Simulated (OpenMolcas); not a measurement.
**C6H12 (SMILES C/C=C(/C)CC): a chain of runs**

Aim: a single-point energy (HF/ANO-XS-MB), then a single-point energy (CASSCF(10,10)/ANO-XS-VDZ), then the energy (CASPT2(10,10)/ANO-XS-VDZ) of C6H12. 

The results are computed with OpenMolcas 26.06.

### 1 The molecule

The species is C6H12 (18 atoms), meant as a singlet with charge 0. As SMILES, `C/C=C(/C)CC`. Geometry: relaxed at GFN2-xTB. This is one conformer, not always the lowest.

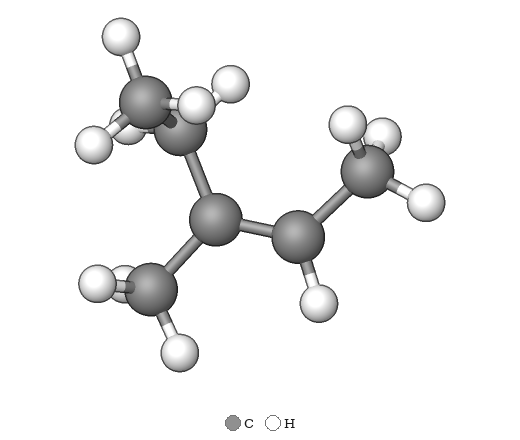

The structure, seen from a chosen angle (carbon grey, hydrogen white).

### 2 The energy at HF/ANO-XS-MB (DKH2) (run 1)

Input file geom.xyz:

```xyz
18

C      1.142310     1.712060     0.937610
C      1.347590     0.381960     0.276970
C      0.429130    -0.292060    -0.404340
C      0.729480    -1.615700    -1.042370
C     -0.984990     0.197130    -0.578920
C     -1.904210    -0.353110     0.513020
H      1.041210     2.500750     0.190240
H      0.242490     1.716970     1.549670
H      1.990240     1.956170     1.572070
H      2.342690    -0.034300     0.363990
H      0.027200    -2.372690    -0.694900
H      1.738950    -1.945460    -0.810790
H      0.626870    -1.542440    -2.125280
H     -1.359860    -0.124400    -1.553310
H     -1.009450     1.287230    -0.551990
H     -2.918650     0.016910     0.378850
H     -1.552270    -0.049030     1.496270
H     -1.928740    -1.440000     0.483200
```

Input file step1.input:

```
* C6H12 Hartree-Fock

&GATEWAY
 Coord = geom.xyz
 Basis = ANO-XS-MB
 Group = NoSym

&SEWARD
 Relativistic = R02E00

&SCF
 PrOrbitals = 0
```

Launch:

```
$ export MOLCAS_MEM=1860
$ pymolcas step1.input > step1.log
```

Output:

```text
--- Start Module: gateway ---
[...]
--- Stop Module: gateway /rc=_RC_ALL_IS_WELL_ ---
--- Start Module: seward ---
[...]
      Basis functions           42
--- Stop Module: seward /rc=_RC_ALL_IS_WELL_ ---
[...]
--- Start Module: scf ---
[...]
       Convergence after  10 Iterations
[...]
::    Total SCF energy                               -233.6062176086
[...]
      Total spin, S                                     0.0000000000
[...]
      Total electronic charge=   48.000000
      Total            charge=   -0.000000
[...]
      Dipole Moment (debye):
      Origin of the operator (angstrom)=    0.0993    0.0040   -0.0390
                   X= -2.1295E-01               Y=  1.0214E-02               Z= -9.9216E-02           Total=  2.3515E-01
      Quadrupole Moment (debye*angstrom):
[...]
--- Stop Module: scf /rc=_RC_ALL_IS_WELL_ ---
[...]
```

It took 2.3 s on 1 thread of Arm Neoverse V1, shared host; peak memory 0.38 GiB.

### 3 A single-point energy at CASSCF(10,10)/ANO-XS-VDZ (DKH2, RICD fitting) (run 2)

geom.xyz is that of step 2.

Input file step2.inp:

```
&GATEWAY
 Coord = geom.xyz
 Basis = ANO-XS-MB
 Group = NoSym

&SEWARD
 Relativistic = R02E00

&RASSCF
 FileOrb = $CurrDir/step1.ScfOrb
 Spin = 1
 Nactel = 10 0 0
 Inactive = 19
 Ras2 = 10
 OrbListing = Nothing
>>> COPY $Project.RunFile RUNFIL1
>>> COPY $Project.RasOrb INPORB

&GATEWAY
 Coord = geom.xyz
 Basis = ANO-XS-VDZ
 Group = NoSym
 RICD

&SEWARD
 Relativistic = R02E00
>>> COPY $Project.RunFile RUNFIL2

&EXPBAS

&RASSCF
 FileOrb = $Project.ExpOrb
 Spin = 1
 Nactel = 10 0 0
 Inactive = 19
 Ras2 = 10
 OrbListing = Nothing
```

Launch:

```
$ export MOLCAS_MEM=1860
$ pymolcas step2.inp > step2.log
```

Output:

```text
--- Start Module: gateway ---
[...]
--- Stop Module: gateway /rc=_RC_ALL_IS_WELL_ ---
[...]
      Basis functions           42
[...]
      Number of active orbitals                 10
[...]
      Spin quantum number                      0.0
[...]
      Active orbitals                           10
[...]
      Number of CSFs                         19404
[...]
      Number of root(s) required                 1
[...]
      Convergence after 23 iterations
[...]
      printout of CI-coefficients larger than  0.05 for root  1
      energy=    -233.700939
      conf/sym  1111111111     Coeff  Weight
             1  2222200000  -0.95815 0.91805
            27  2222020000   0.20316 0.04127
           167  2202200200   0.06415 0.00411
           221  2022200002   0.05193 0.00270
      Natural orbitals and occupation numbers for root  1
      sym 1:   1.985675   1.981604   1.977524   1.977914   1.908888   0.091907   0.019723   0.020292   0.018905   0.017567
      ************************************************************************************************************************
      *                                                    Final results                                                     *
[...]
::    RASSCF root number  1 Total energy:   -233.70093944
[...]
      Basis functions           78
[...]
--- Start Module: expbas ---
[...]
--- Stop Module: expbas /rc=_RC_ALL_IS_WELL_ ---
--- Start Module: rasscf ---
[...]
      Convergence after 12 iterations
[...]
      Natural orbitals and occupation numbers for root  1
      sym 1:   1.983424   1.980362   1.976779   1.977051   1.916999   0.083645   0.021096   0.021554   0.020348   0.018740
      ************************************************************************************************************************
      *                                                    Final results                                                     *
[...]
::    RASSCF root number  1 Total energy:   -234.27716393
[...]
      Total electronic charge=   48.000000
      Total            charge=   -0.000000
[...]
      Dipole Moment (debye):
      Origin of the operator (angstrom)=    0.0993    0.0040   -0.0390
                   X= -1.4983E-01               Y=  4.7795E-02               Z= -5.7402E-02           Total=  1.6742E-01
      Quadrupole Moment (debye*angstrom):
[...]
--- Stop Module: rasscf /rc=_RC_ALL_IS_WELL_ ---
[...]
```

Run time: 13 s. Hardware: 1 thread of Arm Neoverse V1, shared host; peak memory 0.38 GiB.

### 4 A single-point energy at CASPT2(10,10)/ANO-XS-VDZ (DKH2, RICD fitting, ipea shift 0.25 Eh, pt2 variant SS) (run 3)

geom.xyz is that of step 3.

Input file step3.inp:

```
* C6H12 CASPT2
&GATEWAY
COORD=geom.xyz
BASIS=ANO-XS-VDZ
GROUP=NoSym
RICD
&SEWARD
RELATIVISTIC=R02E00
&RASSCF
FILEORB=$CurrDir/step2.RasOrb
SPIN=1
NACTEL=10 0 0
INACTIVE=19
RAS2=10
ORBLISTING=Nothing
&CASPT2
IMAGINARY=0.2
```

Launch:

```
$ export MOLCAS_MEM=1860
$ pymolcas step3.inp > step3.log
```

Output:

```text
--- Start Module: gateway ---
[...]
--- Stop Module: gateway /rc=_RC_ALL_IS_WELL_ ---
[...]
      Basis functions           78
[...]
--- Start Module: rasscf ---
[...]
      Number of active orbitals                 10
[...]
      Spin quantum number                      0.0
[...]
      Active orbitals                           10
[...]
      Number of CSFs                         19404
[...]
      Number of root(s) required                 1
[...]
      Convergence after  5 iterations
[...]
      printout of CI-coefficients larger than  0.05 for root  1
      energy=    -234.277164
      conf/sym  1111111111     Coeff  Weight
             1  2222200000   0.95897 0.91962
            27  2222020000  -0.19368 0.03751
           167  2202200200  -0.06590 0.00434
           200  u2d2200ud0  -0.05395 0.00291
           218  202220u00d   0.05235 0.00274
           221  2022200002  -0.05010 0.00251
      Natural orbitals and occupation numbers for root  1
      sym 1:   1.983424   1.980361   1.976779   1.977050   1.917003   0.083641   0.021097   0.021555   0.020348   0.018741
      ************************************************************************************************************************
      *                                                    Final results                                                     *
[...]
::    RASSCF root number  1 Total energy:   -234.27716393
[...]
      Total electronic charge=   48.000000
      Total            charge=   -0.000000
[...]
      Dipole Moment (debye):
      Origin of the operator (angstrom)=    0.0993    0.0040   -0.0390
                   X= -1.4987E-01               Y=  4.7801E-02               Z= -5.7354E-02           Total=  1.6744E-01
      Quadrupole Moment (debye*angstrom):
[...]
--- Stop Module: rasscf /rc=_RC_ALL_IS_WELL_ ---
[...]
--- Start Module: caspt2 ---
[...]
      E2 (Variational):          -0.4433738335
      Total energy:            -234.7205377659
[...]
      Reference weight:           0.85478
[...]
::    CASPT2 Root  1     Total energy:   -234.72053777
[...]
--- Stop Module: caspt2 /rc=_RC_ALL_IS_WELL_ ---
[...]
```

It took 14 s on 1 thread of Arm Neoverse V1, shared host; peak memory 0.083 GiB.

### 5 What came out

| quantity | value |
| --- | --- |
| run 1, HF/ANO-XS-MB: total energy | -233.60622 Eh |
| run 1, HF/ANO-XS-MB: dipole moment | 0.24 D |
| run 1, HF/ANO-XS-MB: HOMO energy | -11.68 eV |
| run 1, HF/ANO-XS-MB: LUMO energy | 3.22 eV |
| run 1, HF/ANO-XS-MB: HOMO–LUMO gap | 14.90 eV |
| run 2, CASSCF(10,10)/ANO-XS-VDZ: total energy | -234.27716 Eh |
| run 2, CASSCF(10,10)/ANO-XS-VDZ: dipole moment (CASSCF density) | 0.17 D |
| run 3, CASPT2(10,10)/ANO-XS-VDZ: total energy | -234.72054 Eh |
| run 3, CASPT2(10,10)/ANO-XS-VDZ: dipole moment (CASSCF density) | 0.17 D |
